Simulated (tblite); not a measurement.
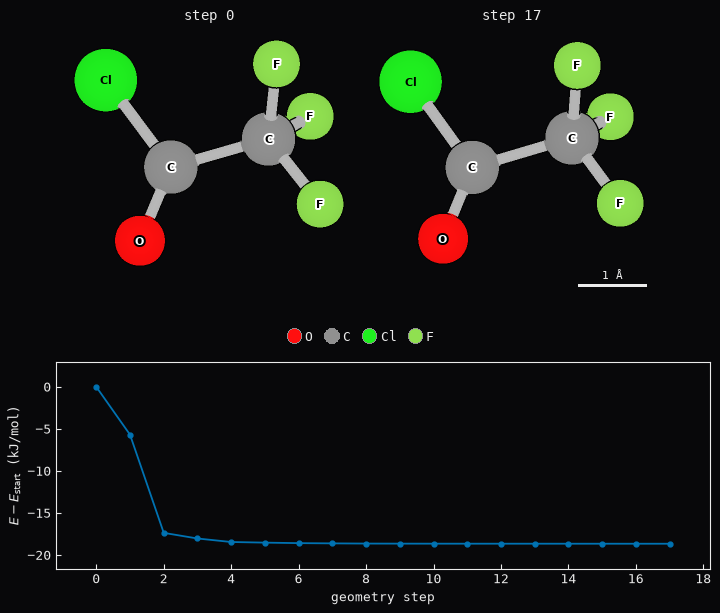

First and last geometry of a relaxation of C₂OClF₃, with the history of the run. A ball-and-stick model, seen at a tilt.

Theory: tblite 0.8.0, GFN2-xTB geometry optimisation, gas phase. 

Question: Read the history and describe the run.

Answer: It converged. The Cl atom moves most after the best rigid fit: 0.051 Å. Largest moves by element: Cl 0.051 Å, O 0.035 Å, F 0.033 Å, C 0.027 Å. Near-neighbour distances that change, for instance: C–F 1.381 → 1.335 Å, C–Cl 1.770 → 1.724 Å, C–O 1.225 → 1.181 Å, C–C 1.521 → 1.555 Å. Bond angles that change, for instance: F–C–F 105.5° → 107.6°. The energy falls by 18.7 kJ/mol in 17 geometry steps. The run took 0.05 s on 1 thread of Intel(R) Xeon(R) 6975P-C (shared host).
